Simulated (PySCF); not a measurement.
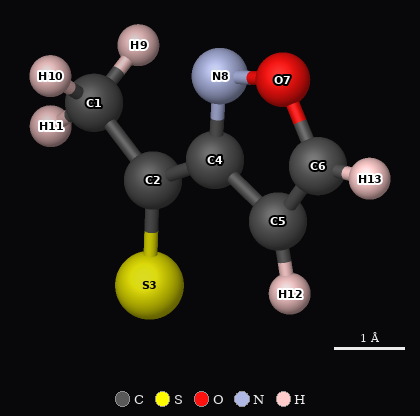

*The input geometry (ball-and-stick view, seen at a tilt; atoms are numbered from 1 in the order of the input).*

## Run report: C5H5NOS, spin–spin coupling calculation

The run: spin–spin coupling calculation of C5H5NOS, SMILES CC(=S)c1ccon1. Method and program: PBE0/Sadlej pVTZ indirect spin-spin coupling, non-relativistic, IEF-PCM dichloromethane (PySCF 2.14.0).

The geometry comes from this level: GFN2-xTB. It belongs to a series of runs on one base structure; here: solvent dichloromethane; PBE0/Sadlej pVTZ. Figures and captions count atoms from 1; the log counts them from 0 in places.

### The input
```
{"job": {"kind": "j", "xc": "PBE0", "basis": "Sadlej pVTZ", "solvent": "dichloromethane"}, "charge": 0, "multiplicity": 1}
C     -2.118637     0.482350     0.385359
C     -1.106100    -0.280751    -0.388029
S     -1.514991    -1.326697    -1.573222
C      0.282984    -0.064375    -0.053724
C      1.435880    -0.666924    -0.636921
C      2.465216    -0.106665     0.051181
O      1.987503     0.750785     0.961196
N      0.649954     0.775206     0.895229
H     -1.934228     1.550808     0.276939
H     -2.018077     0.253425     1.445905
H     -3.122700     0.241556     0.046755
H      1.459581    -1.386239    -1.426327
H      3.529229    -0.221994    -0.002070
```

The first line tells a small driver script what to run in PySCF; the rest is the geometry in Å.

Launch command:
```bash
OMP_NUM_THREADS=1 python <driver script> task.json out
```

### The program's output
```
coarse grid: 12304 points
cycle   1  E = -721.1565488588  dE =  1.524e+00  |g| = 4.418e-01  |ddm| = 4.527e+01
cycle   2  E = -721.1180471399  dE =  3.850e-02  |g| = 6.033e-01  |ddm| = 6.177e+00
cycle   3  E = -721.1985421034  dE = -8.049e-02  |g| = 1.325e-01  |ddm| = 2.839e+00
cycle   4  E = -721.2022892323  dE = -3.747e-03  |g| = 5.525e-02  |ddm| = 1.142e+00
cycle   5  E = -721.2030521856  dE = -7.630e-04  |g| = 1.260e-02  |ddm| = 3.597e-01
cycle   6  E = -721.2030870480  dE = -3.486e-05  |g| = 4.422e-03  |ddm| = 8.511e-02
cycle   7  E = -721.2030912280  dE = -4.180e-06  |g| = 1.674e-03  |ddm| = 2.937e-02
final grid: 116848 points
cycle   8  E = -721.2186230114  dE = -2.222e-05  |g| = 1.185e-02  |ddm| = 8.215e-01
cycle   9  E = -721.2185487283  dE =  7.428e-05  |g| = 2.098e-02  |ddm| = 1.842e-01
cycle  10  E = -721.2186553623  dE = -1.066e-04  |g| = 2.237e-03  |ddm| = 9.294e-02
cycle  11  E = -721.2186566060  dE = -1.244e-06  |g| = 3.048e-04  |ddm| = 1.565e-02
cycle  12  E = -721.2186566253  dE = -1.932e-08  |g| = 1.672e-04  |ddm| = 2.234e-03
cycle  13  E = -721.2186566317  dE = -6.410e-09  |g| = 4.284e-05  |ddm| = 1.060e-03
cycle  14  E = -721.2186566320  dE = -3.076e-10  |g| = 2.215e-05  |ddm| = 2.960e-04
```

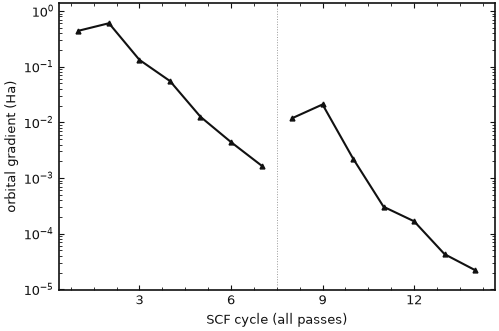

*Convergence of the self-consistent field: orbital gradient against the SCF cycle. The dotted line marks the change from a coarse to the final integration grid.*

The first 7 cycles use a coarse grid, the final grid takes over at cycle 8, and the field converges after 14 cycles in all.

```
converged SCF energy = -721.2186566320

Indirect spin-spin couplings (Hz)
  i      j    bonds     total        FC       PSO       DSO        SD
  0 C    1 C    1     36.922    39.222    -2.564     0.264         -
  0 C    2 S    2     -0.309     1.331    -1.631    -0.010         -
  0 C    3 C    2      3.913     4.045    -0.178     0.046         -
  0 C    4 C    3      0.914     0.800     0.176    -0.062         -
  0 C    5 C    4     -0.179    -0.118     0.007    -0.069         -
  0 C    7 N    3     -1.434    -1.365    -0.007    -0.027    -0.035
  0 C    8 H    1    114.257   112.676     0.791     0.789         -
  0 C    9 H    1    114.153   112.571     0.793     0.789         -
  0 C   10 H    1    125.053   123.655     0.636     0.762         -
  0 C   11 H    4     -0.419    -0.317     0.187    -0.288         -
  0 C   12 H    5      0.410     0.509     0.198    -0.296         -
  1 C    2 S    1    -39.857   -23.390   -16.512     0.045         -
  1 C    3 C    1     64.606    67.313    -3.083     0.376         -
  1 C    4 C    2      5.455     5.157     0.266     0.032         -
  1 C    5 C    3      3.165     3.110     0.117    -0.062         -
  1 C    6 O    3     -2.156    -1.559    -0.637     0.041         -
  1 C    7 N    2     -8.467    -8.933    -0.197    -0.019     0.682
  1 C    8 H    2     -8.362    -8.301    -0.127     0.066         -
  1 C    9 H    2     -8.399    -8.341    -0.124     0.067         -
  1 C   10 H    2     -6.353    -5.780    -0.593     0.019         -
  1 C   11 H    3      0.951     1.070    -0.145     0.026         -
  1 C   12 H    4     -0.389    -0.297     0.246    -0.338         -
  2 S    3 C    2      1.507     1.327     0.173     0.007         -
  2 S    4 C    3      1.071     1.143    -0.081     0.009         -
  2 S    7 N    3     -2.262     0.298    -0.727     0.008    -1.841
  2 S    8 H    3      1.011     1.460    -0.352    -0.097         -
  2 S    9 H    3      1.005     1.451    -0.350    -0.097         -
  2 S   10 H    3      0.848     1.573    -0.738     0.013         -
  2 S   11 H    4      0.160     0.112    -0.011     0.059         -
  3 C    4 C    1     54.432    59.033    -4.940     0.339         -
  3 C    5 C    2      3.481     3.937    -0.506     0.049         -
  3 C    6 O    2      6.118     3.970     2.147     0.001         -
  3 C    7 N    1      4.364    -0.744     6.678    -0.128    -1.443
  3 C    8 H    3      2.010     2.070    -0.217     0.157         -
  3 C    9 H    3      2.005     2.064    -0.215     0.156         -
  3 C   10 H    3      5.577     5.723     0.174    -0.320         -
  3 C   11 H    2      3.103     3.918    -0.656    -0.159         -
  3 C   12 H    3      5.842     6.301     0.082    -0.540         -
  4 C    5 C    1     66.445    73.871    -7.698     0.273         -
  4 C    6 O    2     -0.070    -1.026     0.943     0.013         -
  4 C    7 N    2      1.306     0.574     0.319     0.005     0.407
  4 C    8 H    4     -0.566    -0.500     0.152    -0.218         -
  4 C    9 H    4     -0.569    -0.503     0.152    -0.217         -
  4 C   10 H    4      0.728     0.831     0.198    -0.302         -
  4 C   11 H    1    175.680   175.047    -0.421     1.054         -
  4 C   12 H    2     11.364    12.488    -0.628    -0.496         -
  5 C    6 O    1     37.059    29.175     8.029    -0.145         -
  5 C    7 N    2      1.632     1.211     1.670     0.021    -1.271
  5 C    8 H    5      0.371     0.495     0.109    -0.232         -
  5 C    9 H    5      0.373     0.496     0.109    -0.232         -
  5 C   10 H    5      0.295     0.432     0.174    -0.310         -
  5 C   11 H    2     10.873    12.168    -0.907    -0.389         -
  5 C   12 H    1    193.800   193.557    -0.801     1.044         -
  6 O    7 N    1    -45.675   -39.955    -5.366     0.065    -0.418
  6 O    8 H    5      0.199     0.119    -0.003     0.083         -
  6 O    9 H    5      0.199     0.120    -0.004     0.084         -
  6 O   11 H    3     -4.192    -4.462    -0.064     0.334         -
  6 O   12 H    2    -18.632   -19.962     1.171     0.159         -
  7 N    8 H    4     -0.315    -0.285     0.129    -0.155    -0.004
  7 N    9 H    4     -0.304    -0.275     0.128    -0.153    -0.004
  7 N   10 H    4     -1.103    -1.118    -0.080     0.098    -0.004
  7 N   11 H    3     -0.675    -0.893    -0.053     0.239     0.032
  7 N   12 H    3      0.360    -0.092     0.244     0.293    -0.085
  8 H    9 H    2    -21.704   -21.476     1.872    -2.099         -
  8 H   10 H    2    -12.967   -12.576     2.070    -2.460         -
  8 H   12 H    6     -0.464    -0.162     0.738    -1.040         -
  9 H   10 H    2    -13.043   -12.653     2.068    -2.458         -
  9 H   12 H    6     -0.466    -0.165     0.737    -1.039         -
 10 H   11 H    5     -0.380     0.027     0.719    -1.126         -
 11 H   12 H    3      1.245     1.623     0.831    -1.208         -
```

### Key numbers

- outcome: converged
- total energy: −721.218657 hartree
- HOMO: −6.80 eV
- LUMO: −2.84 eV
- dipole moment: 2.19 D
- hardware: 1 CPU thread, shared host
- wall time: 51 s
- peak memory: 1.1 GiB

### Notes

Settings chosen away from the usual ones: solvent dichloromethane; PBE0/Sadlej pVTZ.

Hardware: one thread of Intel Xeon Platinum 8488C. The machine was shared with other jobs.
